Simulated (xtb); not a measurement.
# GFN0-xTB run of CH4Cl2GaN (SMILES C[NH][Ga]([Cl])[Cl])

What is the vertical singlet–triplet gap of CH4Cl2GaN at GFN0-xTB? 

Program for the calculation: xtb 6.7.1.

17 further runs of the same task are left out: 17 set aside as unsound or not needed.

## Step 1: Starting point

The species is CH4Cl2GaN (9 atoms), meant as a singlet with charge 0. As SMILES, `C[NH][Ga]([Cl])[Cl]`. Geometry: a GFN2-xTB relaxation, a rough one for these elements and not checked as a minimum.

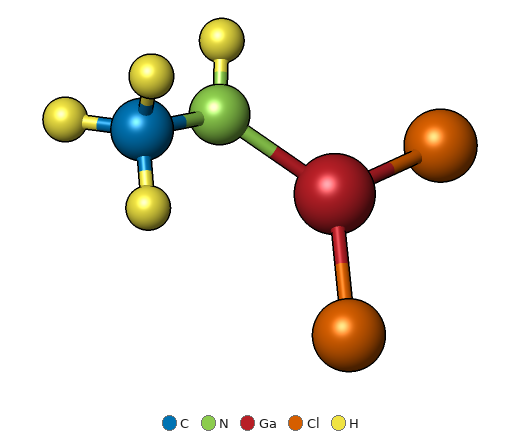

The structure, seen from a chosen angle (carbon blue, nitrogen green, gallium red, chlorine orange, hydrogen yellow).

## Step 2: Energy and gradient at GFN0-xTB

Input file mol.xyz:

```xyz
9

C     -0.30937000    -1.20685000     0.54703000
N      0.09078000     0.19884000     0.58405000
Ga     0.27658000     1.32404000    -0.86877000
Cl    -0.46318000     0.74659000    -2.72989000
Cl     1.05862000     3.22838000    -0.54482000
H     -1.03047000    -1.41139000     1.34445000
H      0.54134000    -1.88597000     0.66179000
H     -0.79084000    -1.41223000    -0.41132000
H      0.62653000     0.41859000     1.41748000
```

Command:

```bash
$ xtb mol.xyz --grad --gfn 0 --uhf 0 | tee out.txt
```

Standard output:

```text
* xtb version 6.7.1
   ID    Z sym.   atoms
    1    6 C      1
    2    7 N      2
    3   31 Ga     3
    4   17 Cl     4, 5
    5    1 H      6-9

           -------------------------------------------------
          |                Calculation Setup                |
           -------------------------------------------------

          program call               : xtb mol.xyz --grad --gfn 0 --uhf 0
          coordinate file            : mol.xyz
          omp threads                :                     1

           -------------------------------------------------
          |                 G F N 0 - x T B                 |
           -------------------------------------------------

      * Hamiltonian:
        H0-scaling (s, p, d)           2.000000    2.486800    2.270000
        zeta-weighting                 1.000000
      * Dispersion:
        s8                             2.850000
        a1                             0.800000
        a2                             4.600000
        s9                             0.000000
      * Repulsion:
        kExp                           1.500000
        rExp                           1.000000
      * Coulomb:
        alpha                          0.000000
        third order                    atomic
        anisotropic                    false
      * Polar bond correction:
        rad-shift                      0.053700
        strength                      -0.012900
        en-exp                         3.484700
        en-scale                       0.509700

          ...................................................
          :                      SETUP                      :
          :.................................................:
          :  # basis functions                  46          :
          :  # atomic orbitals                  43          :
          :  # shells                           21          :
          :  # electrons                        30          :
          :  electronic temp.          300.0000000     K    :
          :  accuracy                    1.0000000          :
          :  -> integral cutoff          0.2500000E+02      :
          :  -> integral neglect         0.1000000E-07      :
          ...................................................
  Checking positiv definite overlap ...  done.

         #    Occupation            Energy/Eh            Energy/eV
      -------------------------------------------------------------
         1        2.0000           -0.9758920             -26.5554
       ...           ...                  ...                  ...
         9        2.0000           -0.4682339             -12.7413
        10        2.0000           -0.4592440             -12.4967
        11        2.0000           -0.4570085             -12.4358
        12        2.0000           -0.4567772             -12.4295
        13        2.0000           -0.4536879             -12.3455
        14        2.0000           -0.4479264             -12.1887
        15        2.0000           -0.4275700             -11.6348 (HOMO)
        16                         -0.2537815              -6.9057 (LUMO)
        17                         -0.1686997              -4.5906
        18                         -0.1371253              -3.7314
        19                         -0.1110689              -3.0223
        20                         -0.0936888              -2.5494
       ...                                ...                  ...
        43                          1.6565840              45.0779
      -------------------------------------------------------------
                  HL-Gap            0.1737885 Eh            4.7290 eV
             Fermi-level            0.0000000 Eh            0.0000 eV

 EHT (total)                   0 d,  0 h,  0 min,  0.002 sec
 EHT setup                      ...        0 min,  0.000 sec (  2.506%)
 Coordination number            ...        0 min,  0.000 sec (  0.779%)
 EEQ model density              ...        0 min,  0.000 sec (  0.794%)
 D4 Dispersion                  ...        0 min,  0.000 sec (  3.381%)
 Integral evaluation            ...        0 min,  0.001 sec ( 30.820%)
 Cholesky factorization         ...        0 min,  0.000 sec (  1.312%)
 Zeroth order Hamiltonian       ...        0 min,  0.000 sec ( 11.203%)
 Gradient calculation           ...        0 min,  0.001 sec ( 47.246%)

         :::::::::::::::::::::::::::::::::::::::::::::::::::::
         ::                     SUMMARY                     ::
         :::::::::::::::::::::::::::::::::::::::::::::::::::::
         :: total energy             -17.151827777841 Eh    ::
         :: gradient norm              0.016077045151 Eh/a0 ::
         :: HOMO-LUMO gap              4.729025096300 eV    ::
         ::.................................................::
         :: H0 energy                -17.110091836696 Eh    ::
         :: repulsion energy           0.097328669799 Eh    ::
         :: electrostat energy        -0.123564709708 Eh    ::
         :: -> Gsolv                   0.000000000000 Eh    ::
         ::    -> Gsasa                0.000000000000 Eh    ::
         ::    -> Gshift               0.000000000000 Eh    ::
         :: dispersion energy         -0.002646972190 Eh    ::
         :: short-range corr.         -0.012852929047 Eh    ::
         :: add. restraining           0.000000000000 Eh    ::
         :: total charge              -0.000000000000 e     ::
         :::::::::::::::::::::::::::::::::::::::::::::::::::::

           -------------------------------------------------
          |                Property Printout                |
           -------------------------------------------------

    * Orbital Energies and Occupations

         #    Occupation            Energy/Eh            Energy/eV
      -------------------------------------------------------------
         1        2.0000           -0.9758920             -26.5554
       ...           ...                  ...                  ...
         3        2.0000           -0.6931387             -18.8613
         4        2.0000           -0.6203784             -16.8814
         5        2.0000           -0.5599255             -15.2363
         6        2.0000           -0.5400086             -14.6944
         7        2.0000           -0.5274967             -14.3539
         8        2.0000           -0.4971586             -13.5284
         9        2.0000           -0.4682339             -12.7413
        10        2.0000           -0.4592440             -12.4967
        11        2.0000           -0.4570085             -12.4358
        12        2.0000           -0.4567772             -12.4295
        13        2.0000           -0.4536879             -12.3455
        14        2.0000           -0.4479264             -12.1887
        15        2.0000           -0.4275700             -11.6348 (HOMO)
        16                         -0.2537815              -6.9057 (LUMO)
        17                         -0.1686997              -4.5906
        18                         -0.1371253              -3.7314
        19                         -0.1110689              -3.0223
        20                         -0.0936888              -2.5494
        21                         -0.0897315              -2.4417
        22                         -0.0679918              -1.8502
        23                         -0.0649914              -1.7685
        24                         -0.0637077              -1.7336
        25                         -0.0636474              -1.7319
        26                         -0.0632085              -1.7200
       ...                                ...                  ...
        43                          1.6565840              45.0779
      -------------------------------------------------------------
                  HL-Gap            0.1737885 Eh            4.7290 eV
             Fermi-level            0.0000000 Eh            0.0000 eV

     #   Z          covCN         q      C6AA      α(0)
     1   6 C        3.700     0.026    22.677     6.889
     2   7 N        2.573    -0.841    43.274     9.848
     3  31 Ga       2.415     0.785   232.808    33.413
     4  17 Cl       0.793    -0.278   105.859    15.727
     5  17 Cl       0.793    -0.278   105.838    15.725
     6   1 H        0.924     0.087     1.905     2.158
     7   1 H        0.924     0.072     2.064     2.247
     8   1 H        0.924     0.094     1.843     2.123
     9   1 H        0.861     0.333     0.622     1.235

 Mol. C6AA /au·bohr⁶  :       2663.348385
 Mol. C8AA /au·bohr⁸  :     132547.483972
 Mol. α(0) /au        :         89.364538

Wiberg/Mayer (AO) data.
largest (>0.10) Wiberg bond orders for each atom

 ---------------------------------------------------------------------------
     #   Z sym  total        # sym  WBO       # sym  WBO       # sym  WBO
 ---------------------------------------------------------------------------
     1   6 C    3.945 --     2 N    0.986     7 H    0.983     6 H    0.982
                             8 H    0.977
     2   7 N    2.643 --     1 C    0.986     9 H    0.969     3 Ga   0.611
     3  31 Ga   2.258 --     5 Cl   0.811     4 Cl   0.809     2 N    0.611
     4  17 Cl   0.882 --     3 Ga   0.809
     5  17 Cl   0.880 --     3 Ga   0.811
     6   1 H    0.993 --     1 C    0.982
     7   1 H    0.989 --     1 C    0.983
     8   1 H    0.990 --     1 C    0.977
     9   1 H    0.976 --     2 N    0.969
 ---------------------------------------------------------------------------

Topologies differ in total number of bonds
Writing topology from bond orders to xtbtopo.mol

 dipole moment from electron density (au)
     X       Y       Z
   0.3993  -0.4171   0.2661  total (Debye):    1.616

           -------------------------------------------------
          | TOTAL ENERGY              -17.151827777841 Eh   |
          | GRADIENT NORM               0.016077045151 Eh/α |
          | HOMO-LUMO GAP               4.729025096300 eV   |
           -------------------------------------------------

------------------------------------------------------------------------
------------------------------------------------------------------------
 total:
 * wall-time:     0 d,  0 h,  0 min,  0.009 sec
 *  cpu-time:     0 d,  0 h,  0 min,  0.009 sec
 * ratio c/w:     1.000 speedup
 SCF:
 * wall-time:     0 d,  0 h,  0 min,  0.002 sec
 *  cpu-time:     0 d,  0 h,  0 min,  0.002 sec
 * ratio c/w:     0.999 speedup
```

Standard error:

```text
normal termination of xtb
```

It took 0.025 s on 1 thread of Intel Xeon 6975P-C (Granite Rapids), shared host.

(Continued in part 2 of 2.)
